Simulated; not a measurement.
# HfN/SiC/TaN: the effect of an inserted layer, part 8 of 8

What does a monolayer at the interface do to tunnelling in HfN/SiC/TaN? The lower electrode is HfN rock salt(111), the upper one TaN rock salt(111); the barrier is SiC zinc blende(111) (whole bilayers). In the first transport cell, after relaxation, the nearest pair of electrode and barrier is N–C at 3.35 Å, at a slant, too long for a bond, at the lower face and Ta–Si at 2.97 Å, at a slant, at the upper one. A gap without bonds adds to the barrier. Added layers are forced onto the same net, whatever their own spacing. All share a net of side 3.15 Å, which strains the lower electrode by -1.7 %, the upper one by +0.8 % and the barrier by +1.7 %, against typed lattice constants near PBE's. The first steps treat the bulk electrodes alone.

PBE DFT, plane waves, PAW files (the session's first sound run).

So far, transmission at the Fermi level (a spin, zone mean): step 5 (T(E) of the junction, inserted clean, atomic planes in the barrier 6) 0.232; step 6 (conductance, inserted clean, atomic planes in the barrier 6) 0.245; step 8 (T(E) of the junction, inserted 2 monolayer of Pd at the left face, gap between …) 0.0966; step 9 (conductance on a fine mesh, inserted 2 monolayer of Pd at the left face, gap …) 0.107; step 11 (the open system: T(E), inserted 1 monolayer of Li at the left face, gap between …) 0.124.

## Step 12: Conductance, inserted 1 monolayer of Li at the left face, gap between the electrodes 11.33 Å

Level of this step: PBE DFT, plane waves, PAW files; ballistic transmission by layer matching between semi-infinite leads.

The conductance of the changed junction, on the mesh and energies of the first conductance run.

Input file input.yaml:

```yaml
crystal:
  lattice:
    - [3.15, 0.0, 0.0]
    - [-1.575, 2.7279800219, 0.0]
    - [0.0, 0.0, 61.4353288947]
  atoms:
    - { symbol: "N", position: [0.66666667, 0.33333333, 0.1139409543] }
    - { symbol: Hf, position: [0.0, 0.0, 0.1357128679] }
    - { symbol: "N", position: [0.33333333, 0.66666667, 0.1574847816] }
    - { symbol: Hf, position: [0.66666667, 0.33333333, 0.1792566952] }
    - { symbol: "N", position: [0.0, 0.0, 0.2010286089] }
    - { symbol: Hf, position: [0.33333333, 0.66666667, 0.2228005226] }
    - { symbol: "N", position: [0.66666667, 0.33333333, 0.2445724362] }
    - { symbol: Hf, position: [0.0, 0.0, 0.2663443499] }
    - { symbol: "N", position: [0.33333333, 0.66666667, 0.2881162635] }
    - { symbol: Hf, position: [0.66666667, 0.33333333, 0.3098881772] }
    - { symbol: "N", position: [0.0, 0.0, 0.3316600908] }
    - { symbol: Hf, position: [0.33333333, 0.66666667, 0.3534320045] }
    - { symbol: "N", position: [0.66666667, 0.33333333, 0.3752039182] }
    - { symbol: Hf, position: [0.0, 0.0, 0.3969758318] }
    - { symbol: "N", position: [0.33333333, 0.66666667, 0.4150110377] }
    - { symbol: Li, position: [0.66666667, 0.33333333, 0.4349531223] }
    - { symbol: C, position: [0.66666667, 0.33333333, 0.4702057168] }
    - { symbol: Si, position: [0.0, 0.0, 0.4772437749] }
    - { symbol: C, position: [0.0, 0.0, 0.5099572724] }
    - { symbol: Si, position: [0.33333333, 0.66666667, 0.5188857548] }
    - { symbol: C, position: [0.33333333, 0.66666667, 0.5506160062] }
    - { symbol: Si, position: [0.66666667, 0.33333333, 0.5613603002] }
    - { symbol: Ta, position: [0.0, 0.0, 0.5994040852] }
    - { symbol: "N", position: [0.33333333, 0.66666667, 0.6194136474] }
    - { symbol: Ta, position: [0.66666667, 0.33333333, 0.6399248319] }
    - { symbol: "N", position: [0.0, 0.0, 0.6604360164] }
    - { symbol: Ta, position: [0.33333333, 0.66666667, 0.6809472009] }
    - { symbol: "N", position: [0.66666667, 0.33333333, 0.7014583854] }
    - { symbol: Ta, position: [0.0, 0.0, 0.7219695698] }
    - { symbol: "N", position: [0.33333333, 0.66666667, 0.7424807543] }
    - { symbol: Ta, position: [0.66666667, 0.33333333, 0.7629919388] }
    - { symbol: "N", position: [0.0, 0.0, 0.7835031233] }
    - { symbol: Ta, position: [0.33333333, 0.66666667, 0.8040143078] }
    - { symbol: "N", position: [0.66666667, 0.33333333, 0.8245254923] }
    - { symbol: Ta, position: [0.0, 0.0, 0.8450366768] }
    - { symbol: "N", position: [0.33333333, 0.66666667, 0.8655478612] }
    - { symbol: Ta, position: [0.66666667, 0.33333333, 0.8860590457] }
kpoints:
  mp_grid: { grid: [12, 12, 1] }
scf:
  occupations: { method: fermi_dirac, width: 0.1 }
  max_iter: 150
hamiltonian:
  xc: pbe
output:
  transmission:
    kmesh: [30, 30]
    e_range: [-0.26, 0.27]
    de: 0.0375
    leads: [[6, 8], [29, 31]]
```

Command:

```console
$ dft run input.yaml --threads 4 --pin off --max-ram 10240MiB --backend cpu --events-out ev --progress --plain --runs-dir out
```

Numbers of over 12 decimals in the logs are rounded to 6 here.

What it wrote:

```text
[...]
Crystal: 37 atoms, lattice volume = 527.922 Å³
Basis set: ecut = 420 eV, 10213 PW (Γ)
Bands: 233, of which v1, the nominal top of the filled ones, is band 194 counted from 1 (193 counted from 0)
Symmetry: 6 space group operations
[...]
k-points: 19 of 144 (time reversal used)
[...]
channels       : 1.286667e0 a spin
[...]
slowest decay  : 0.1353 /Å at (0.3333, 0.3000)
[...]
filled         : 1.7 meV under the level at which it is neutral
    channels       : 1.866667e0 a spin
[...]
slowest decay  : 0.0133 /Å at (0.3333, 0.3333)
  junction   : crystal 0 to crystal 1, 16.21 to 44.24 Å
    transmission   : 1.229160e-1 a spin
[...]
resistance     : 8.4254e-3 Ω µm² beyond half of each lead's own
[key lines of the parts left out:]
SCF converged after 14 iterations
Free energy (F): -198164.405559 eV
Fermi energy:    13.907203 eV
```

The job ended after 5.2 min (4 threads of Arm Neoverse V1, shared host; peak memory 3.6 GiB; 20 min of CPU time).

One spin. Transmission, zone mean against energy, zero at the Fermi level:

| energy (eV) | transmission, zone mean |
| --- | --- |
| -0.260 | 0.161 |
| -0.223 | 0.189 |
| -0.185 | 0.202 |
| -0.147 | 0.237 |
| -0.110 | 0.200 |
| -0.072 | 0.164 |
| -0.035 | 0.133 |
| 0.003 | 0.123 |
| 0.040 | 0.0898 |
| 0.077 | 0.0814 |
| 0.115 | 0.0700 |
| 0.152 | 0.0685 |
| 0.190 | 0.0384 |
| 0.228 | 0.0283 |
| 0.265 | 0.0222 |

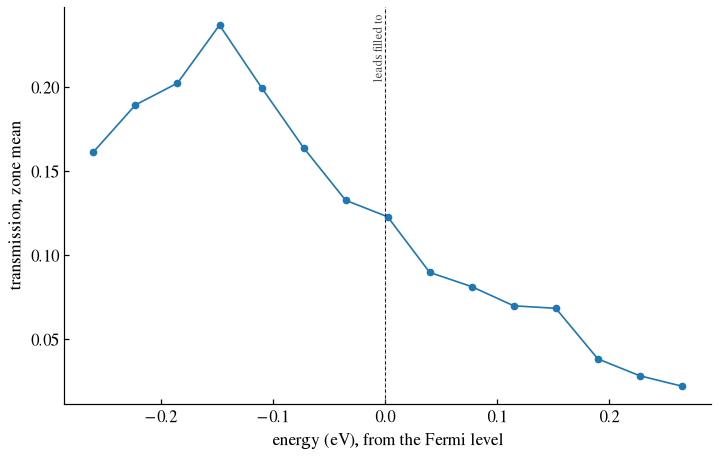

Transmission, zone mean against energy.

G = 1.1e14 S/m² (1/G = 0.00915 Ω µm²), 0.52 times the clean junction, a change inside the error estimates. The largest error estimate is 120 %, from the leads' potential steps. In the worse lead the potential repeats within 83 meV, which the program flags as too much for a lead, so G carries that doubt.

## Step 13: The runs side by side

This step: Conductance with and without an inserted layer.

No new run: the results side by side.

Ladder, by row:

| level | run | G (S/m²) | resistance beyond half of each lead's own (Ω µm²) | core seconds |
| --- | --- | --- | --- | --- |
| clean | converged | 2.08e14 | 0.00407 | 1199 |
| 2 monolayer of Pd at the left face | converged | 1.01e14 | 0.00918 | 1237 |
| 1 monolayer of Li at the left face | converged | 1.09e14 | 0.008425 | 1180 |

## Step 14: The same cell, other settings

This step: PBE DFT, plane waves, PAW files; ballistic transmission by layer matching between semi-infinite leads; changed: output.transmission.kmesh = [3, 3].

System of this step: HfN/SiC/TaN. The cell holds 36 atoms: 15 N, 7 Hf, 3 C, 3 Si and 8 Ta. Cell: a = 3.150 Å, b = 3.150 Å, c = 60.559 Å, α = 90.0°, β = 90.0°, γ = 120.0°. Regions: left electrode, 15 atoms (8 N and 7 Hf); barrier, 6 atoms (3 C and 3 Si); right electrode, 15 atoms (8 Ta and 7 N). Vacuum lies along c.

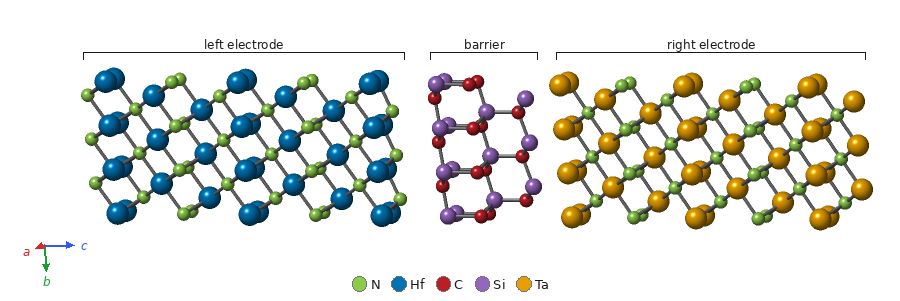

The cell of this step (nitrogen green, hafnium blue, carbon red, silicon purple, tantalum orange). Bonds to atoms that aren't drawn are left out. 1×3×1 cells are drawn. Some periodic images of atoms are drawn too.

This run repeats an earlier one, its twin (the spectrum run, 6 atomic planes between the electrodes, clean), with one setting changed (output.transmission.kmesh; files written aside). It is meant to test whether the mesh across the current is converged. Where the input is shown as a difference, that is against the step before, not the twin.

Input file input.yaml:

```yaml
crystal:
  lattice:
    - [3.15, 0.0, 0.0]
    - [-1.575, 2.7279800219, 0.0]
    - [0.0, 0.0, 60.5590039362]
  atoms:
    - { symbol: "N", position: [0.66666667, 0.33333333, 0.1155897479] }
    - { symbol: Hf, position: [0.0, 0.0, 0.1376767142] }
    - { symbol: "N", position: [0.33333333, 0.66666667, 0.1597636804] }
    - { symbol: Hf, position: [0.66666667, 0.33333333, 0.1818506467] }
    - { symbol: "N", position: [0.0, 0.0, 0.2039376129] }
    - { symbol: Hf, position: [0.33333333, 0.66666667, 0.2260245792] }
    - { symbol: "N", position: [0.66666667, 0.33333333, 0.2481115454] }
    - { symbol: Hf, position: [0.0, 0.0, 0.2701985117] }
    - { symbol: "N", position: [0.33333333, 0.66666667, 0.2922854779] }
    - { symbol: Hf, position: [0.66666667, 0.33333333, 0.3143724442] }
    - { symbol: "N", position: [0.0, 0.0, 0.3364594104] }
    - { symbol: Hf, position: [0.33333333, 0.66666667, 0.3585463767] }
    - { symbol: "N", position: [0.66666667, 0.33333333, 0.380633343] }
    - { symbol: Hf, position: [0.0, 0.0, 0.4027203092] }
    - { symbol: "N", position: [0.33333333, 0.66666667, 0.4173061028] }
    - { symbol: C, position: [0.66666667, 0.33333333, 0.4637863924] }
    - { symbol: Si, position: [0.0, 0.0, 0.4693135455] }
    - { symbol: C, position: [0.0, 0.0, 0.5024642881] }
    - { symbol: Si, position: [0.33333333, 0.66666667, 0.5118629063] }
    - { symbol: C, position: [0.33333333, 0.66666667, 0.5436806307] }
    - { symbol: Si, position: [0.66666667, 0.33333333, 0.5548954541] }
    - { symbol: Ta, position: [0.0, 0.0, 0.5935849231] }
    - { symbol: "N", position: [0.33333333, 0.66666667, 0.6139063356] }
    - { symbol: Ta, position: [0.66666667, 0.33333333, 0.6347143291] }
    - { symbol: "N", position: [0.0, 0.0, 0.6555223227] }
    - { symbol: Ta, position: [0.33333333, 0.66666667, 0.6763303163] }
    - { symbol: "N", position: [0.66666667, 0.33333333, 0.6971383099] }
    - { symbol: Ta, position: [0.0, 0.0, 0.7179463035] }
    - { symbol: "N", position: [0.33333333, 0.66666667, 0.738754297] }
    - { symbol: Ta, position: [0.66666667, 0.33333333, 0.7595622906] }
    - { symbol: "N", position: [0.0, 0.0, 0.7803702842] }
    - { symbol: Ta, position: [0.33333333, 0.66666667, 0.8011782778] }
    - { symbol: "N", position: [0.66666667, 0.33333333, 0.8219862713] }
    - { symbol: Ta, position: [0.0, 0.0, 0.8427942649] }
    - { symbol: "N", position: [0.33333333, 0.66666667, 0.8636022585] }
    - { symbol: Ta, position: [0.66666667, 0.33333333, 0.8844102521] }
kpoints:
  mp_grid: { grid: [12, 12, 1] }
scf:
  occupations: { method: fermi_dirac, width: 0.1 }
  max_iter: 150
hamiltonian:
  xc: pbe
output:
  transmission:
    kmesh: [3, 3]
    e_range: [-2.5, 2.5]
    de: 0.1
    leads: [[6, 8], [28, 30]]
  dos: { projected: true, e_range: [-6, 5], de: 0.05 }
  write_potential: true
  write_density: true
  volumetric_format: npy
```

What it wrote:

```text
[...]
Crystal: 36 atoms, lattice volume = 520.392 Å³
Basis set: ecut = 420 eV, 10043 PW (Γ)
Bands: 231, of which v1, the nominal top of the filled ones, is band 193 counted from 1 (192 counted from 0)
Symmetry: 6 space group operations
[...]
k-points: 19 of 144 (time reversal used)
[...]
SCF iter   1: F=—  HF=-197959.383688 eV  |F-HF|=—  |Δ(HF+E_count)|=         —  Δρ=2.73e-2  dr2=6.48e2  ethr=1.77e-3  ⟨swp⟩=7.5  Hψ=20136  notcnv=0  defer=25
[...]
SCF iter  15: F=-197956.947859 eV  HF=-197956.947859 eV  |F-HF|=1.75e-8  |Δ(HF+E_count)|=   1.87e-8  Δρ=8.44e-7  dr2=1.70e-8  ethr=2.60e-11  ⟨swp⟩=15.8  Hψ=16491  notcnv=0
SCF 1 converged in 15 iterations: F = -197956.947859 eV  dr2 = 1.70e-8
[...]
transmission: 20 of 174 steps passed
transmission: 36 of 174 steps passed
[...]
transmission: 174 of 174 steps passed
[...]
SCF converged after 15 iterations
Free energy (F): -197956.947859 eV
[...]
Internal energy: -197956.435070 eV  (E = F + TS)
E sigma→0 (E₀):  -197956.691464 eV
Entropy (-TS):   -0.512788 eV (-14.244 meV/atom)
Fermi energy:    13.945428 eV
[...]
--- Band table (eV; the first three rows and the last of 19) ---
  k-point 0: bands = [... 189 lower, 13.1145, 13.5311, 13.5311, 13.5573, 13.6177, 13.7356, 13.7356, 13.9909, ... 34 higher]
  k-point 1: bands = [... 189 lower, 13.2875, 13.3640, 13.4116, 13.6851, 13.7055, 13.7328, 13.8462, 13.9920, ... 34 higher]
  k-point 2: bands = [... 189 lower, 13.2880, 13.5210, 13.5726, 13.7033, 13.7245, 13.7269, 14.0142, 14.1087, ... 34 higher]
  k-point 18: bands = [... 189 lower, 13.7487, 13.9500, 14.0430, 14.2252, 14.5638, 14.6317, 14.6390, 14.8834, ... 34 higher]
--- Transmission ---
  basis      : 73 plane waves across, 58 finite elements along
  points     : 3, standing for a mesh of 3 x 3
[...]
channels       : 1.000000e0 a spin
[...]
slowest decay  : 0.3575 /Å at (0.3333, 0.3333)
[...]
channels       : 1.000000e0 a spin
[...]
slowest decay  : 0.0136 /Å at (0.3333, 0.3333)
  junction   : crystal 0 to crystal 1, 16.21 to 43.36 Å
    transmission   : 3.001678e-1 a spin
[...]
```

Elapsed: 4.2 min, on 4 threads; peak memory 4.1 GiB; 17 min of CPU time.

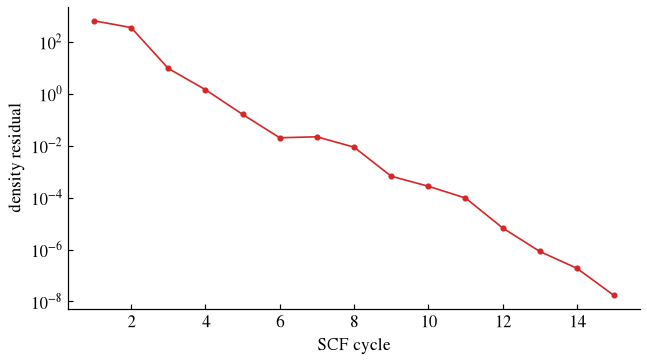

Residual by cycle in this run.

The run finished with changed settings (output.transmission.kmesh = [3, 3]); it serves as a test.

The transmission at the Fermi level, both spins, is 0.600 against 0.464 in the twin: a change of +30 %.

The two runs compared:

```csv
quantity,this run,sound run,difference
"transmission at the Fermi level (a spin, zone mean)",0.30017,0.23177,0.0684
channels of the lower lead,1,1.3333,-0.333
channels of the upper lead,1,1.875,-0.875
```

One result that differs is the channels of the upper lead, 1 against 1.88.

## Step 15: Results

```yaml
conductance_clean: 2.1e14 S/m²
conductance_2_monolayer_of_pd_at_the_left_face: 1.0e14 S/m²
conductance_1_monolayer_of_li_at_the_left_face: 1.1e14 S/m²
```

With 2 monolayer of Pd at the left face the conductance is 0.48 times that of the clean junction, a change inside the error estimates. With 1 monolayer of Li at the left face the conductance is 0.52 times that of the clean junction, a change inside the error estimates. The program's largest error estimate on these conductances is 140 %, from the leads' potential steps, in the run that gave 2.1e14 S/m², so that value may be off by a large factor, and what is derived from it shares the doubt. In 3 of these 3 runs a lead's potential steps by more than 25 meV, which the program flags as too much. No spin-orbit coupling, phonons, disorder or image charges enter; the interfaces are ordered, one cell wide and lattice-matched by strain. Semilocal gaps are too small, which can bring a band edge of the barrier nearer to the Fermi level than it is.

[Logs are printed without paths, hosts, clocks, repeated set-up lines and the standing remarks that a program may print on its own settings, such as how far it seeks lower states.]

[Hosts, paths, dates, database ids (printed as entryN), source tags and the programs' standing remarks are cut or masked in the printed files.]
